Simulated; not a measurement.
# Calculations on Mg₁₂NO

Part 1: Relaxation

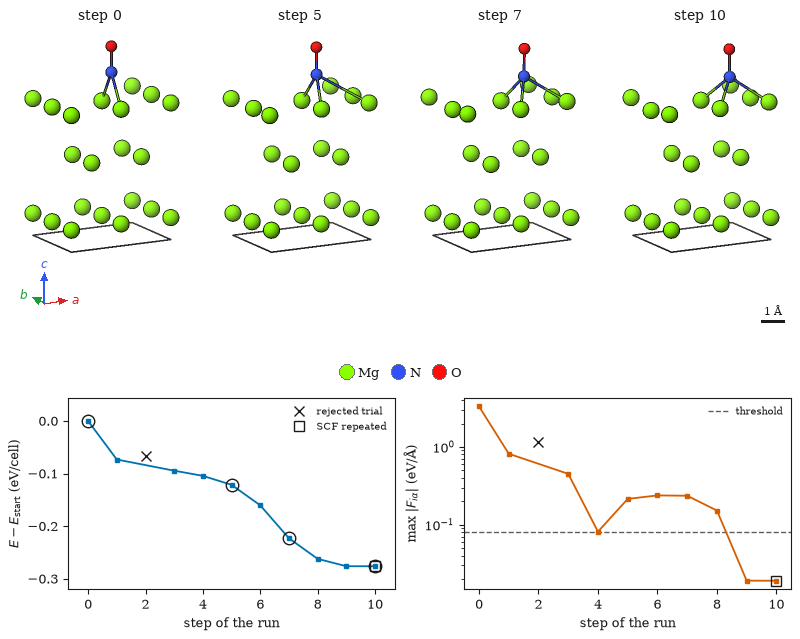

Frames of a constrained relaxation of a slab of composition Mg$_{12}$NO, marked on the history of the run. Style: ball-and-stick. Shown: the cell of the calculation, outlined in the plane, without the vacuum, slightly off an axis.

It is NO on Mg(0001), set down by a guess. The run prepares the start of a later molecular dynamics calculation, from a guessed geometry. 4 atoms are held fixed.

Computed with DFT PBE, scalar-relativistic, plane waves, PAW.

Input file:
```yaml
crystal:
  lattice:
    - [6.42, 0.0, 0.0]
    - [3.21, 5.559883, 0.0]
    - [0.0, 0.0, 18.21304]
  atoms:
    - { symbol: Mg, position: [0.0, 0.0, 0.0549057] }
    - { symbol: Mg, position: [0.5, 0.0, 0.0549057] }
    - { symbol: Mg, position: [0.0, 0.5, 0.0549057] }
    - { symbol: Mg, position: [0.5, 0.5, 0.0549057] }
    - { symbol: Mg, position: [-0.1666667, 0.3333333, 0.1980186] }
    - { symbol: Mg, position: [0.3333333, 0.3333333, 0.1980186] }
    - { symbol: Mg, position: [-0.1666667, 0.8333333, 0.1980186] }
    - { symbol: Mg, position: [0.3333333, 0.8333333, 0.1980186] }
    - { symbol: Mg, position: [0.0, 0.0, 0.3411314] }
    - { symbol: Mg, position: [0.5, 0.0, 0.3411314] }
    - { symbol: Mg, position: [0.0, 0.5, 0.3411314] }
    - { symbol: Mg, position: [0.5, 0.5, 0.3411314] }
    - { symbol: "N", position: [0.4994591, 0.2526854, 0.4229409] }
    - { symbol: O, position: [0.4994591, 0.2526854, 0.4877297] }
basis:
  ecutwfc: 420.0
kpoints:
  mp_grid: { grid: [2, 2, 1] }
hamiltonian:
  xc: pbe
scf:
  occupations: { method: fermi_dirac, width: 0.05 }
  lower_state_search: "off"
relax:
  f_tol: 0.08
  max_steps: 25
  adjacent_minimum: "off"
  constraints: [{ sites: [0, 1, 2, 3] }]
```

Run as
```bash
dft run input.yaml --threads 2 --pin off --max-ram 5120MiB --backend cpu --events-out ev --progress --plain --runs-dir out
```

### Describe the path.

The largest move is that of N13, 0.89 Å at 74° to the normal (−c side). Largest moves by element: N 0.89 Å, O 0.85 Å, Mg 0.16 Å. The cell doesn't change. Near-neighbour distances that change, for instance: Mg9–N13 3.157 → 2.196 Å, N13–O14 1.180 → 1.265 Å, Mg12–N13 2.179 → 2.193 Å, Mg10–N13 2.201 → 2.193 Å. New near contacts form: Mg9–N13 (3.16 → 2.20 Å). Bond angles that change, for instance: Mg10–N13–O14 132.6° → 123.3°. Over 8 accepted moves (10 points after the start) the energy falls by 0.276 eV per cell of the calculation. The largest force component left free by the constraints goes from 3.3 to 0.019 eV/Å. The line search rejected the trial step at point 2 of the run, counted from 0. 1 step only repeated the SCF at the same geometry. From step 0 to 5: N13 moves most (0.27 Å), energy −0.121 eV per cell of the calculation. From step 5 to 7: O14 moves most (0.39 Å), energy −0.102 eV per cell of the calculation. From step 7 to 10: N13 moves most (0.28 Å), energy −53.1 meV per cell of the calculation.

```tsv
step	E − E(0), meV/atom	largest force component, eV/Å	note
0	0.00	3.3141	
1	-5.23	0.8163	
2	-4.69	1.1649	rejected
3	-6.75	0.4503	
4	-7.45	0.0811	
5	-8.67	0.2142	
6	-11.45	0.2376	
7	-15.92	0.2354	
8	-18.72	0.1519	
9	-19.72	0.0190	
10	-19.72	0.0190	same geometry, SCF repeated
```

Limits of the set-up: the cell has an odd number of electrons but was run without spin polarisation; the k-point mesh may be coarse for a cell with partly filled bands; the periodic images lie only 6.4 Å apart, so the values are limited by the cell's size.

Part 2: Dynamics

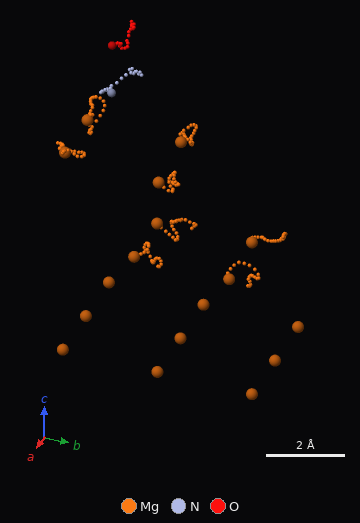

First-principles dynamics of NO on Mg(0001) (14 atoms in the cell), 225 fs long. Dots mark each atom's position at evenly spaced times, in the colour of its element; spheres stand at the starting positions. Fixed atoms have no trace. Seen slightly off an axis in the simulation cell, with the vacuum cut short.

Computed with DFT PBE, scalar-relativistic, plane waves, PAW. Run with plane-wave cutoff 420 eV; k-point mesh 2 × 2 × 1; Fermi-Dirac smearing 0.05 eV; 4 atoms held fixed; Langevin thermostat (NVT); set temperature 1200 K; time step 1.5 fs; friction 0.02 per fs.

**How do the atoms move?**

In the second half of the run the atoms are, in the root-mean-square, this far from where they began (common drift taken out): N 0.78 Å, O 0.76 Å, Mg 0.57 Å. Against the typical shortest distance between atoms in the first frame, about 3.1 Å these are large excursions, but over 225 fs one can't yet tell strong vibration from the start of diffusion.

Limits of the set-up: the cell has an odd number of electrons but was run without spin polarisation; the k-point mesh may be coarse for a cell with partly filled bands; the periodic images lie only 6.4 Å apart, so the values are limited by the cell's size.

The run took 14 min on 2 threads of Arm Neoverse V1 (shared host), peak memory 1.1 GiB.

Part 3: Energy conservation

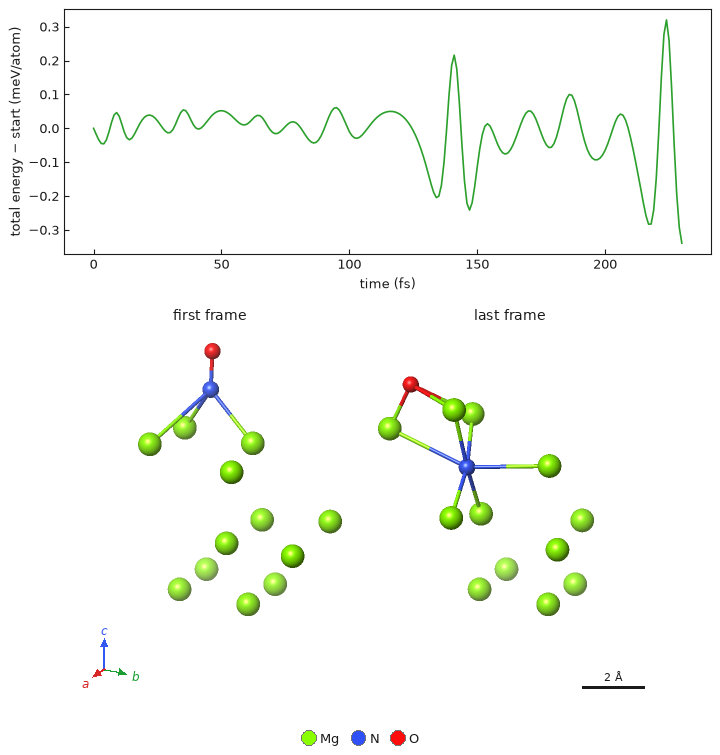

First-principles dynamics of NO on Mg(0001) (14 atoms in the cell), 230 fs long. It starts from the last geometry of an earlier run, with fresh velocities. A ball-and-stick model of the simulation cell, with the vacuum cut short, seen slightly off an axis. Bonds to atoms that aren't drawn are left out.

The calculation used DFT PBE, scalar-relativistic, plane waves, PAW. Set-up: plane-wave cutoff 420 eV; k-point mesh 2 × 2 × 1; Fermi-Dirac smearing 0.05 eV; 4 atoms held fixed; constant energy (NVE); velocities drawn for 2400 K; time step 1 fs.

Is this trajectory numerically sound?

Answer. The total energy stays between −0.34 and 0.32 meV per atom of its start. A straight-line fit has a slope that amounts to −0.073 meV per atom over 230 fs (under 0.1 % of the mean kinetic energy), and the ripple about it is 0.2 % of the kinetic energy's fluctuation. With a drift under 2 % and a ripple under 7 %, the integration is accurate. Over the second half the temperature averages 2462 K (spread ±433 K). The potential energy in the second half lies on average 5.8 meV per atom below the first frame.

Limits of the set-up: the cell has an odd number of electrons but was run without spin polarisation; the k-point mesh may be coarse for a cell with partly filled bands; the periodic images lie only 6.4 Å apart, so the values are limited by the cell's size.

The run took 15 min on 2 threads of Arm Neoverse V1 (shared host), peak memory 1 GiB.
